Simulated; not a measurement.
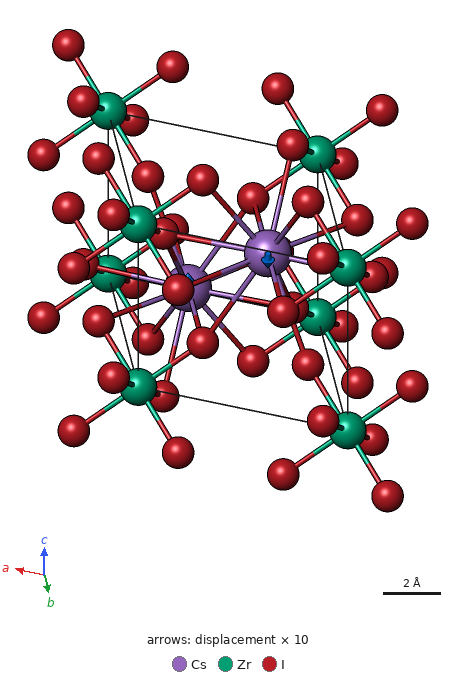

This is a relaxation of a crystal of Cs$_{2}$ZrI$_{6}$ (built on the K2TiF6-164 type type). The starting structure is drawn; blue arrows show the displacements (the part carried along by the change of the cell is left out), magnified 10 times.

Style: ball-and-stick. Shown: the cell of the calculation, from a free direction.

The calculation used DFT, r2SCAN+rVV10, plane waves, PAW.

Input file:
```yaml
crystal:
  lattice:
    - [8.0781063721, -2.8e-09, 0.0]
    - [-4.0390531836, 6.9958453341, 0.0]
    - [0.0, 0.0, 6.7239334425]
  atoms:
    - { symbol: Cs, position: [0.3333333333, 0.6666666667, 0.7671099503] }
    - { symbol: Cs, position: [0.6666666667, 0.3333333333, 0.2328900497] }
    - { symbol: Zr, position: [0.0, 0.0, 0.0] }
    - { symbol: I, position: [0.3320410624, 0.1660205312, 0.7561397983] }
    - { symbol: I, position: [0.8339794688, 0.1660205312, 0.7561397983] }
    - { symbol: I, position: [0.8339794688, 0.6679589376, 0.7561397983] }
    - { symbol: I, position: [0.1660205312, 0.3320410624, 0.2438602017] }
    - { symbol: I, position: [0.6679589376, 0.8339794688, 0.2438602017] }
    - { symbol: I, position: [0.1660205312, 0.8339794688, 0.2438602017] }
kpoints:
  mp_grid: { grid: [6, 6, 6] }
hamiltonian:
  xc: r2scan
  dispersion: rvv10
scf:
  occupations: { method: fermi_dirac, width: 0.03 }
relax:
  f_tol: 0.01
  cell: {}
  max_steps: 120
output:
  write_density: true
  write_potential: true
  elf: true
  volumetric_format: npy
```

Command:
```bash
dft run input.yaml --threads 4 --pin off --max-ram 4608MiB --backend cpu --events-out ev --progress --plain --runs-dir out
```

**What happened in the run?**

The largest moves relative to the cell, 0.065 Å, are those of Cs1 and Cs2. Cs2 goes along +c. Largest moves by element: Cs 0.065 Å, I 0.005 Å. Zr stays in place. Cell: a = b 8.078 → 8.138 Å (+0.7 %), c 6.724 → 6.736 Å (+0.2 %). Volume +1.7 %. Near-neighbour distances that change, for instance: Cs1–I7 3.969 → 4.033 Å, Cs1–I7 (another image) 4.226 → 4.185 Å, Cs1–I4 4.040 → 4.069 Å, Zr3–I4 2.843 → 2.863 Å. The space group stays P-3m1 (No. 164). After 5 accepted moves (6 points after the start) the energy has fallen by 2.0 meV per atom. The largest force component goes from 0.13 to 0.00089 eV/Å. The pressure goes from 0.57 to 0.00 GPa. The SCF was repeated once at an unchanged geometry on a basis and grid sized afresh for the cell, which shifted the energy by 0.1 meV per atom at most. The run took 4.1 min on 4 threads of Arm Neoverse V2, with other jobs on the host, peak memory 2.9 GiB.
